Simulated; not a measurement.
**Strength of the O–C bond: C2H3F3O → C2H2F3 + OH**

Species: C2H3F3O (2,2,2-trifluoroethanol) `OCC(F)(F)F`, singlet; C2H2F3 `[CH2]C(F)(F)F`, doublet; OH, doublet. 

Shapes, held fixed at every level: PBE0-D4/def2-TZVP. Flexible molecules stand in one conformer, not always the lowest. Programs: an electronic-structure code. The zero-point and thermal change to 298 K, harmonic and unscaled (PBE0-D4/def2-TZVP), is -23.9 kJ/mol.

```csv
level,kind,ΔH(298 K) (kJ/mol),less CCSD(T)/CBS estimate,core time (sum over the molecules)
HF/def2-SVP,Hartree–Fock,+242.9,-158.3,–
r2SCAN-D4/def2-TZVPP,meta-GGA,+371.0,-30.2,37 s
BHLYP-D4/def2-TZVPP,global hybrid,+355.8,-45.4,20 s
r2SCAN0-D4/def2-TZVPP,global hybrid,+360.7,-40.5,34 s
wB97X-V/def2-TZVPP,range-separated hybrid,+398.6,-2.6,50 s
MP2/def2-TZVPP,perturbation theory,+418.6,+17.4,–
CCSD(T)/def2-TZVPP,coupled cluster or CI,+388.8,-12.4,26 min
CCSD(T)/CBS estimate,coupled cluster or CI,+401.2,0.0,27 min
```

The highest level, CCSD(T)/CBS estimate, gives ΔH(298 K) = +401.2 kJ/mol; the levels span +242.9 to +418.6. The column of differences is taken from that level and isn't an error. Hartree–Fock misses the correlation of the pair that is broken and comes out low. No measured value is set beside it here. Open shells run unrestricted unless RO is named. The CBS estimate extrapolates MP2 from def2-TZVPP and def2-QZVPP and adds CCSD(T) − MP2 in the triple-zeta set, cores frozen. Core time is wall time times threads, on shared x86 and Arm servers, and rough.

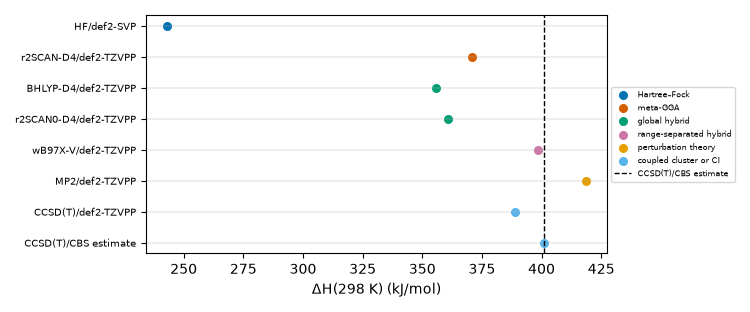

The values of the table, level by level.

Timing: 21 of the runs behind this (inputs of 2 to 9 atoms) took 0.45 s to 5.7 min of wall time each (median 2.1 s), on 2 to 4 threads of AMD EPYC 7R13 or AMD EPYC 9R45 (where recorded). Of these: BHLYP-D4/def2-TZVPP single point (3 runs), 0.45 to 3.9 s each; CCSD(T)/def2-TZVPP single point (3 runs), 1.1 s to 5.7 min each. This isn't a like-for-like benchmark. Some hosts were shared, and the program was a development build.
